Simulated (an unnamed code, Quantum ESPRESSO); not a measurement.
# Cd(0001), 4 layers, one monolayer of Na on fcc sites against a metal electrode, part 2 of 6

Aim: potential against charge for Cd(0001), 4 layers, one monolayer of Na on fcc sites facing a metal electrode, and the capacitance that follows.

Quantum ESPRESSO 7.5; plane-wave DFT, PBE, GBRV ultrasoft pseudopotentials; geometry by the unnamed code with PAW datasets.

So far. Step 2 (Geometry from the unnamed code): The relaxation lowers the energy by 17 meV an atom. Held were the atoms numbered 1 and 2; the forces quoted are those on the free ones.

### Step 3. SCF with pw.x: charge -0.0231 e

ESM with bc3 puts vacuum below and a metal electrode at the cell's upper end, z = c/2, which holds the counter charge and sets the zero of potential. tot_charge counts missing electrons, so a negative value adds electrons. The energies and forces that the log prints for charged cells are not used here.

Level of this step: plane-wave DFT, PBE, GBRV ultrasoft pseudopotentials (Quantum ESPRESSO 7.5).

q0.in reads:

```
&control
  prefix = 'q0'
  outdir = './out'
  pseudo_dir = './pseudo'
  calculation = 'scf'
  tprnfor = .true.
/
&system
  ibrav = 0
  nat = 5
  ntyp = 2
  ecutwfc = 40
  ecutrho = 200
  occupations = 'smearing'
  smearing = 'mv'
  degauss = 0.02
  assume_isolated = 'esm'
  esm_bc = 'bc3'
  tot_charge = -0.0231
/
&electrons
  conv_thr = 1e-08
  mixing_beta = 0.4
  electron_maxstep = 120
  mixing_mode = 'local-TF'
/
ATOMIC_SPECIES
  Cd  112.4140  cd_pbe_v1.uspp.F.UPF
  Na  22.9898  na_pbe_v1.5.uspp.F.UPF
CELL_PARAMETERS angstrom
  2.98000000001292 0.00000000000000 0.00000000000000
  1.49000000000646 2.58075570328881 0.00000000000000
  0.00000000000000 0.00000000000000 26.43042000000000
ATOMIC_POSITIONS crystal
  Cd  0.666666666667 0.666666666667 -0.193431168878
  Cd  -0.000000000000 -0.000000000000 -0.087108984078
  Cd  0.666666666667 0.666666666667 0.024482020525
  Cd  -0.000000000000 -0.000000000000 0.133933267981
  Na  0.333333333333 0.333333333333 0.247202542924
K_POINTS automatic
  12 12 1 0 0 0
```

Started as:

```console
$ OMP_NUM_THREADS=1 mpirun -n 4 pw.x -nk 4 -in q0.in > q0.out
```

Output:

```text
Program PWSCF v.7.5 starts
[citation notice left out]

     Parallel version (MPI & OpenMP), running on       4 processor cores
     Number of MPI processes:                 4
     Threads/MPI process:                     1

     MPI processes distributed on     1 nodes
[...]
Current dimensions of program PWSCF are:
     Max number of different atomic species (ntypx) = 10
     Max number of k-points (npk) =  40000
     Max angular momentum in pseudopotentials (lmaxx) =  4
     Message from routine setup:
     using ibrav=0 with symmetry is DISCOURAGED, use correct ibrav instead

     K-points division:     npool     =       4
     Subspace diagonalization in iterative solution of the eigenvalue problem:
     a serial algorithm will be used

     G-vector sticks info
     --------------------
     sticks:   dense  smooth     PW     G-vecs:    dense   smooth      PW
     Sum         433     349    121                65541    46893    8575

     Using Slab Decomposition

     bravais-lattice index     =            0
     lattice parameter (alat)  =       5.6314  a.u.
     unit-cell volume          =    1371.7148 (a.u.)^3
     number of atoms/cell      =            5
     number of atomic types    =            2
     number of electrons       =        57.02
     number of Kohn-Sham states=           34
     kinetic-energy cutoff     =      40.0000  Ry
     charge density cutoff     =     200.0000  Ry
     scf convergence threshold =      1.0E-08
     mixing beta               =       0.4000
     number of iterations used =            8  local-TF  mixing
     Exchange-correlation=  SLA  PW   PBX  PBC
                           (   1   4   3   4   0   0   0)

     Effective Screening Medium Method
     =================================
     Boundary Conditions: Vacuum-Slab-Metal
     total charge in unit cell        =  -0.0231
     grid points for fit at edges     =        4

     celldm(1)=   5.631384  celldm(2)=   0.000000  celldm(3)=   0.000000
     celldm(4)=   0.000000  celldm(5)=   0.000000  celldm(6)=   0.000000

     crystal axes: (cart. coord. in units of alat)
               a(1) = (   1.000000   0.000000   0.000000 )
               a(2) = (   0.500000   0.866025   0.000000 )
               a(3) = (   0.000000   0.000000   8.869268 )

     reciprocal axes: (cart. coord. in units 2 pi/alat)
               b(1) = (  1.000000 -0.577350  0.000000 )
               b(2) = (  0.000000  1.154701  0.000000 )
               b(3) = (  0.000000  0.000000  0.112749 )

     PseudoPot. # 1 for Cd read from file:
     ./pseudo/cd_pbe_v1.uspp.F.UPF
     Pseudo is Ultrasoft + core correction, Zval = 12.0
     Generated by new atomic code, or converted to UPF format
     Using radial grid of  889 points,  6 beta functions with:
                l(1) =   0
                l(2) =   0
                l(3) =   1
                l(4) =   1
                l(5) =   2
                l(6) =   2
     Q(r) pseudized with  6 coefficients,  rinner =    1.000   1.000   1.000
                                                       1.000   1.000

     PseudoPot. # 2 for Na read from file:
     ./pseudo/na_pbe_v1.5.uspp.F.UPF
     Pseudo is Ultrasoft, Zval =  9.0
     Generated by new atomic code, or converted to UPF format
     Using radial grid of  819 points,  5 beta functions with:
                l(1) =   0
                l(2) =   0
                l(3) =   1
                l(4) =   1
                l(5) =   2
     Q(r) pseudized with  8 coefficients,  rinner =    1.250   1.250   1.250
                                                       1.250   1.250

     atomic species   valence    mass     pseudopotential
     Cd               12.00   112.41400     Cd( 1.00)
     Na                9.00    22.98980     Na( 1.00)

      6 Sym. Ops. (no inversion) found

   Cartesian axes

     site n.     atom                  positions (alat units)
         1        Cd     tau(   1) = (   1.0000000   0.5773503  -1.7155930  )
         2        Cd     tau(   2) = (  -0.0000000  -0.0000000  -0.7725930  )
         3        Cd     tau(   3) = (   1.0000000   0.5773503   0.2171376  )
         4        Cd     tau(   4) = (   0.0000000   0.0000000   1.1878901  )
         5        Na     tau(   5) = (   0.5000000   0.2886751   2.1925057  )

     number of k points=    19  Marzari-Vanderbilt smearing, width (Ry)=  0.0200
                       cart. coord. in units 2pi/alat
        k(    1) = (   0.0000000   0.0000000   0.0000000), wk =   0.0138889
        k(    2) = (   0.0000000   0.0962250   0.0000000), wk =   0.0833333
        k(    3) = (   0.0000000   0.1924501   0.0000000), wk =   0.0833333
        k(    4) = (   0.0000000   0.2886751   0.0000000), wk =   0.0833333
        k(    5) = (   0.0000000   0.3849002   0.0000000), wk =   0.0833333
        k(    6) = (   0.0000000   0.4811252   0.0000000), wk =   0.0833333
        k(    7) = (   0.0000000  -0.5773503   0.0000000), wk =   0.0416667
        k(    8) = (   0.0833333   0.1443376   0.0000000), wk =   0.0833333
        k(    9) = (   0.0833333   0.2405626   0.0000000), wk =   0.1666667
        k(   10) = (   0.0833333   0.3367877   0.0000000), wk =   0.1666667
[...]
k(   19) = (   0.3333333  -0.5773503   0.0000000), wk =   0.0277778

     Dense  grid:    65541 G-vectors     FFT dimensions: (  25,  25, 225)

     Smooth grid:    46893 G-vectors     FFT dimensions: (  24,  24, 216)

     Check: negative core charge=   -0.000001

     Initial potential from superposition of free atoms

     starting charge      54.9935, renormalised to      57.0231

     negative rho (up, down):  9.101E-02 0.000E+00
     Starting wfcs are   41 randomized atomic wfcs

     Self-consistent Calculation

     iteration #  1     ecut=    40.00 Ry     beta= 0.40
     Davidson diagonalization with overlap
     c_bands:  1 eigenvalues not converged
     c_bands:  2 eigenvalues not converged
     c_bands:  1 eigenvalues not converged
     ethr =  1.00E-02,  avg # of iterations = 26.7

     negative rho (up, down):  2.065E-01 0.000E+00

     total energy              =    -504.03810776 Ry
     estimated scf accuracy    <    1210.39585552 Ry

     iteration #  2     ecut=    40.00 Ry     beta= 0.40
[...]
c_bands:  3 eigenvalues not converged
[...]
negative rho (up, down):  1.098E-01 0.000E+00

[...]
total energy              =    -554.53435282 Ry
     estimated scf accuracy    <       1.32966752 Ry

     iteration #  9     ecut=    40.00 Ry     beta= 0.40
[...]
c_bands:  2 eigenvalues not converged
     c_bands:  3 eigenvalues not converged
[...]
negative rho (up, down):  8.824E-02 0.000E+00

[...]
total energy              =    -554.77185872 Ry
     estimated scf accuracy    <      11.49911573 Ry

     iteration # 10     ecut=    40.00 Ry     beta= 0.40
[...]
negative rho (up, down):  9.137E-02 0.000E+00

[...]
total energy              =    -555.74508130 Ry
     estimated scf accuracy    <       4.35049922 Ry

     iteration # 11     ecut=    40.00 Ry     beta= 0.40
[...]
negative rho (up, down):  9.056E-02 0.000E+00

[...]
total energy              =    -556.62542743 Ry
     estimated scf accuracy    <      19.35339510 Ry

     iteration # 12     ecut=    40.00 Ry     beta= 0.40
[...]
negative rho (up, down):  8.929E-02 0.000E+00

[...]
total energy              =    -555.73997792 Ry
     estimated scf accuracy    <      24.75841958 Ry

[... 25 further iterations ...]
     iteration # 38     ecut=    40.00 Ry     beta= 0.40
[...]
negative rho (up, down):  8.926E-02 0.000E+00

[...]
total energy              =    -554.21337575 Ry
     estimated scf accuracy    <       0.00000129 Ry

     iteration # 39     ecut=    40.00 Ry     beta= 0.40
[...]
c_bands:  1 eigenvalues not converged
[...]
negative rho (up, down):  8.926E-02 0.000E+00

[...]
total energy              =    -554.21323621 Ry
     estimated scf accuracy    <       0.00000065 Ry

     iteration # 40     ecut=    40.00 Ry     beta= 0.40
[...]
negative rho (up, down):  8.926E-02 0.000E+00

[...]
total energy              =    -554.21318259 Ry
     estimated scf accuracy    <       0.00000029 Ry

     iteration # 41     ecut=    40.00 Ry     beta= 0.40
[...]
negative rho (up, down):  8.926E-02 0.000E+00

[...]
total energy              =    -554.21327867 Ry
     estimated scf accuracy    <       0.00000021 Ry

     iteration # 42     ecut=    40.00 Ry     beta= 0.40
[...]
negative rho (up, down):  8.926E-02 0.000E+00

[...]
total energy              =    -554.21292827 Ry
     estimated scf accuracy    <       0.00000019 Ry

     iteration # 43     ecut=    40.00 Ry     beta= 0.40
[...]
negative rho (up, down):  8.927E-02 0.000E+00

[...]
total energy              =    -554.21241023 Ry
     estimated scf accuracy    <       0.00000006 Ry

     iteration # 44     ecut=    40.00 Ry     beta= 0.40
[...]
negative rho (up, down):  8.927E-02 0.000E+00

[...]
total energy              =    -554.21249404 Ry
     estimated scf accuracy    <       0.00000010 Ry

     iteration # 45     ecut=    40.00 Ry     beta= 0.40
[...]
negative rho (up, down):  8.927E-02 0.000E+00

[...]
total energy              =    -554.21279082 Ry
     estimated scf accuracy    <       0.00000005 Ry

     iteration # 46     ecut=    40.00 Ry     beta= 0.40
[...]
negative rho (up, down):  8.927E-02 0.000E+00

[...]
total energy              =    -554.21241595 Ry
     estimated scf accuracy    <       0.00000009 Ry

     iteration # 47     ecut=    40.00 Ry     beta= 0.40
[...]
negative rho (up, down):  8.927E-02 0.000E+00

[...]
End of self-consistent calculation

          k = 0.0000 0.0000 0.0000 (  5921 PWs)   bands (ev):

   -54.2881 -26.1882 -26.1232 -26.1232 -10.8154 -10.7126 -10.6438 -10.5184
   -10.2598 -10.2598 -10.1927 -10.1927 -10.1034 -10.1034 -10.0246 -10.0246
    -9.6580  -9.6580  -9.5557  -9.5557  -9.4861  -9.4861  -9.3944  -9.3694
    -9.3694  -8.7135  -7.3783  -5.7662  -3.9790  -2.7520  -1.0674   0.4071
     1.2276   2.3814

          k = 0.0000 0.0962 0.0000 (  5879 PWs)   bands (ev):

   -54.2864 -26.1856 -26.1392 -26.1267 -10.7444 -10.6421 -10.5744 -10.4499
   -10.2854 -10.2183 -10.1975 -10.1309 -10.1296 -10.0502 -10.0414  -9.9632
    -9.7276  -9.6732  -9.6408  -9.5697  -9.5677  -9.4953  -9.4727  -9.3738
    -9.2145  -8.5304  -7.2087  -5.6124  -3.7887  -2.5547  -0.8954   0.5694
     1.3817   2.5418

          k = 0.0000 0.1925 0.0000 (  5890 PWs)   bands (ev):

   -54.2818 -26.1826 -26.1784 -26.1361 -10.6277 -10.5291 -10.4624 -10.3413
   -10.3103 -10.2364 -10.1638 -10.0626 -10.0239  -9.9594  -9.8941  -9.8695
    -9.8062  -9.7942  -9.7455  -9.7119  -9.6340  -9.5989  -9.5179  -9.3869
    -8.7164  -8.0193  -6.7145  -5.1574  -3.2447  -1.9726  -0.3875   1.0535
     1.8414   3.0217

          k = 0.0000 0.2887 0.0000 (  5876 PWs)   bands (ev):

   -54.2756 -26.2413 -26.1687 -26.1490 -10.6867 -10.5904 -10.5194 -10.4005
   -10.2341 -10.2281 -10.1001 -10.0816  -9.9542  -9.9098  -9.7977  -9.7758
    -9.7617  -9.7271  -9.7172  -9.6478  -9.6308  -9.5532  -9.5147  -9.4046
    -7.8086  -7.1470  -5.8855  -4.3890  -2.3953  -1.0416   0.4328   1.8481
     2.5976   3.7959

          k = 0.0000 0.3849 0.0000 (  5848 PWs)   bands (ev):

   -54.2694 -26.2992 -26.1619 -26.1589 -10.8171 -10.7239 -10.6522 -10.5378
   -10.3918 -10.3326 -10.2287 -10.0641  -9.8961  -9.8290  -9.7724  -9.7118
    -9.6347  -9.6023  -9.5703  -9.5056  -9.4509  -9.4276  -9.3398  -9.2711
    -6.4855  -5.8729  -4.6851  -3.2684  -1.2794   0.1739   1.5108   2.4460
     2.7925   3.1377

          k = 0.0000 0.4811 0.0000 (  5862 PWs)   bands (ev):

   -54.2648 -26.3412 -26.1712 -26.1518 -10.9201 -10.8288 -10.7569 -10.6445
   -10.5208 -10.4493 -10.3307 -10.1415  -9.8658  -9.7956  -9.7428  -9.6376
    -9.6194  -9.5015  -9.4546  -9.4152  -9.3076  -9.2390  -9.1457  -9.0731
    -4.7883  -4.2237  -3.1370  -1.8624  -0.2179   0.1295   0.4677   1.2704
     1.7114   2.5400

[...]
the Fermi energy is    -0.9520 ev

!    total energy              =    -554.21254763 Ry
     estimated scf accuracy    <          7.3E-09 Ry
     smearing contrib. (-TS)   =      -0.00003134 Ry
     internal energy E=F+TS    =    -554.21251629 Ry

     The total energy is F=E-TS. E is the sum of the following terms:
     one-electron contribution =  -59423.42933266 Ry
     hartree contribution      =   29737.96707020 Ry
     xc contribution           =    -171.81581470 Ry
     ewald contribution        =   29303.06556087 Ry

     convergence has been achieved in  47 iterations

     negative rho (up, down):  8.927E-02 0.000E+00

     Forces acting on atoms (cartesian axes, Ry/au):

     atom    1 type  1   force =     0.00000000    0.00000000   -0.00585560
     atom    2 type  1   force =     0.00000000    0.00000000    0.00512981
     atom    3 type  1   force =     0.00000000    0.00000000    0.00042107
     atom    4 type  1   force =     0.00000000    0.00000000    0.00012693
     atom    5 type  2   force =     0.00000000    0.00000000    0.00041633

     Total force =     0.007808     Total SCF correction =     0.000660

[...]
=------------------------------------------------------------------------------=
   JOB DONE.
=------------------------------------------------------------------------------=
[...]
```

This step gave:

| Item | Value |
| --- | --- |
| Fermi energy | -0.952 eV |
| vacuum line at the lower end of the cell, over the Fermi level | 3.817 eV |
| slope of the potential above | -0.5420 eV/Å |
| vacuum line at the upper end of the cell, over the Fermi level | 0.9525 eV |

The potential energy, planar mean oscillates, so the rows of the table below give means over windows of 2 Å about each position, cut where the curve ends. Its maxima inside the range that stand out by 2 % of the span (Å: eV): -3.8: 1.14, -0.8: 1.62, 2.1: 1.41, 5.0: 1.50, 6.6: 36.6, 9.1: 2.86. Its minima: -5.0: -13.9, -2.4: -14.0, 0.6: -14.1, 3.5: -14.2, 5.8: -1.01, 7.3: -1.06.

Electrostatic potential energy of an electron; zero at the Fermi level. The potential energy, planar mean by z; means over each step:

```tsv
z (Å)	potential energy, planar mean (eV)
-12	3.82
-10	3.81
-8	3.73
-6	-3.93
-4	-3.69
-2	-7.91
0	-6.24
2	-2.67
4	-7.37
6	14.1
8	2.14
10	2.59
12	1.61
```

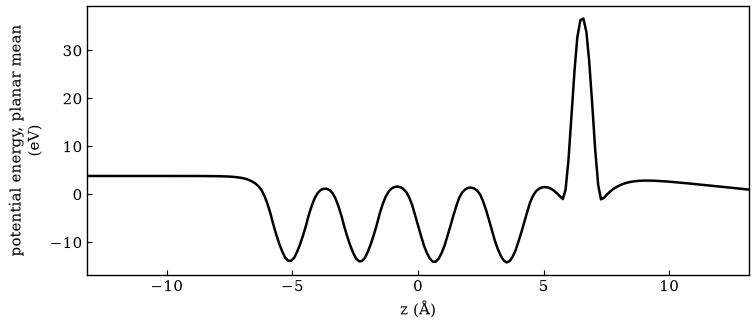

Potential energy, planar mean, plotted against z.

Routines nest. By routine:

```tsv
routine	calls
PWSCF	1
electrons	1
c_bands	47
cegterg	240
h_psi	1822
fftw	58280
vloc_psi	1822
mix_rho	47
sum_band	47
ffts	5479
calbec	2077
h_psi:calbec	1822
add_vuspsi	1822
s_psi	1822
```

The run needed 47 iterations to bring the estimated error under 1e-08 Ry.

Inside the slab this potential holds the local part of the pseudopotentials, which can be repulsive at the nuclei; only its value in the vacuum has a meaning of its own.

Gauss's law asks for a slope of 180.95 q/A = -0.544 eV/Å in the gap; the run gives -0.542.

### Step 4. Ground state: charge -0.0115 e

The charge is stepped; where the run before has converged, its density is the start.

q1.in, as its differences from the input of step 3:

```diff
@@ -1,3 +1,3 @@
 &control
-  prefix = 'q0'
+  prefix = 'q1'
   outdir = './out'
@@ -18,3 +18,3 @@
   esm_bc = 'bc3'
-  tot_charge = -0.0231
+  tot_charge = -0.0115
 /
@@ -25,2 +25,3 @@
   mixing_mode = 'local-TF'
+  startingpot = 'file'
 /
```

Started as:

```console
$ cp -r out/q0.save out/q1.save
$ OMP_NUM_THREADS=1 mpirun -n 4 pw.x -nk 4 -in q1.in > q1.out
```

Output:

```text
[banner, memory and clock lines left out]
Program PWSCF v.7.5 starts
[...]
Message from routine setup:
[...]
number of electrons       =        57.01
     number of Kohn-Sham states=           34
     kinetic-energy cutoff     =      40.0000  Ry
     charge density cutoff     =     200.0000  Ry
[...]
number of k points=    19  Marzari-Vanderbilt smearing, width (Ry)=  0.0200
[...]
Dense  grid:    65541 G-vectors     FFT dimensions: (  25,  25, 225)
[...]
The initial density is read from file :
[...]
negative rho (up, down):  8.925E-02 0.000E+00
     Starting wfcs are   41 randomized atomic wfcs
[...]
negative rho (up, down):  8.972E-02 0.000E+00
[...]
estimated scf accuracy    <       0.64700202 Ry
[...]
negative rho (up, down):  9.024E-02 0.000E+00
[...]
estimated scf accuracy    <       0.27222381 Ry
[...]
negative rho (up, down):  8.930E-02 0.000E+00
[...]
estimated scf accuracy    <       0.00255130 Ry
[...]
negative rho (up, down):  8.882E-02 0.000E+00
[...]
estimated scf accuracy    <       0.01057559 Ry
[...]
negative rho (up, down):  8.878E-02 0.000E+00
[...]
estimated scf accuracy    <       0.00498371 Ry
[...]
negative rho (up, down):  8.909E-02 0.000E+00
[...]
estimated scf accuracy    <       0.00818474 Ry
[...]
negative rho (up, down):  8.902E-02 0.000E+00
[...]
estimated scf accuracy    <       0.00037860 Ry
[...]
negative rho (up, down):  8.903E-02 0.000E+00
[...]
estimated scf accuracy    <       0.00022696 Ry
[...]
negative rho (up, down):  8.917E-02 0.000E+00
[...]
estimated scf accuracy    <       0.00011388 Ry
[...]
negative rho (up, down):  8.925E-02 0.000E+00
[...]
estimated scf accuracy    <       0.00003428 Ry
[...]
negative rho (up, down):  8.924E-02 0.000E+00
[...]
estimated scf accuracy    <       0.00002299 Ry
[...]
negative rho (up, down):  8.926E-02 0.000E+00
[...]
estimated scf accuracy    <       0.00001312 Ry
[...]
negative rho (up, down):  8.923E-02 0.000E+00
[...]
estimated scf accuracy    <       0.00000330 Ry
[...]
negative rho (up, down):  8.925E-02 0.000E+00
[...]
estimated scf accuracy    <       0.00000107 Ry
[...]
negative rho (up, down):  8.926E-02 0.000E+00
[...]
estimated scf accuracy    <       0.00000070 Ry
[...]
negative rho (up, down):  8.927E-02 0.000E+00
[...]
estimated scf accuracy    <       0.00000014 Ry
[...]
negative rho (up, down):  8.927E-02 0.000E+00
[...]
estimated scf accuracy    <       0.00000002 Ry
[...]
negative rho (up, down):  8.928E-02 0.000E+00
[...]
estimated scf accuracy    <       0.00000001 Ry
[...]
negative rho (up, down):  8.928E-02 0.000E+00
[...]
estimated scf accuracy    <       0.00000001 Ry
[...]
negative rho (up, down):  8.928E-02 0.000E+00
[...]
the Fermi energy is    -2.0838 ev
!    total energy              =    -554.20922039 Ry
     estimated scf accuracy    <          8.6E-10 Ry
     smearing contrib. (-TS)   =       0.00001176 Ry
     internal energy E=F+TS    =    -554.20923215 Ry
[...]
one-electron contribution =  -59418.67401332 Ry
     hartree contribution      =   29733.21211560 Ry
     xc contribution           =    -171.81289530 Ry
     ewald contribution        =   29303.06556087 Ry
     convergence has been achieved in  20 iterations
     negative rho (up, down):  8.928E-02 0.000E+00
[...]
Total force =     0.007594     Total SCF correction =     0.000124
[...]
```

This step gave:

```
Fermi energy                                                   : -2.084 eV
vacuum line at the lower end of the cell, over the Fermi level : 3.811 eV
slope of the potential above                                   : -0.2701 eV/Å
vacuum line at the upper end of the cell, over the Fermi level : 2.084 eV
```

The electrode's potential over the Fermi level goes from 0.953 to 2.084 eV, the far face's from 3.817 to 3.811 eV.

(Part 2 of 6 ends here.)

[Logs are printed without paths, hosts, clocks, repeated set-up lines and the standing remarks that a program may print on its own settings, such as how far it seeks lower states.]

[Hosts, paths, dates, database ids (printed as entryN), source tags and the programs' standing remarks are cut or masked in the printed files.]

[Maps of the electrostatic potential energy from the unnamed code leave out the sawtooth potential of an applied field or a dipole correction, so their vacuum need not be flat; planar profiles and work functions include it.]
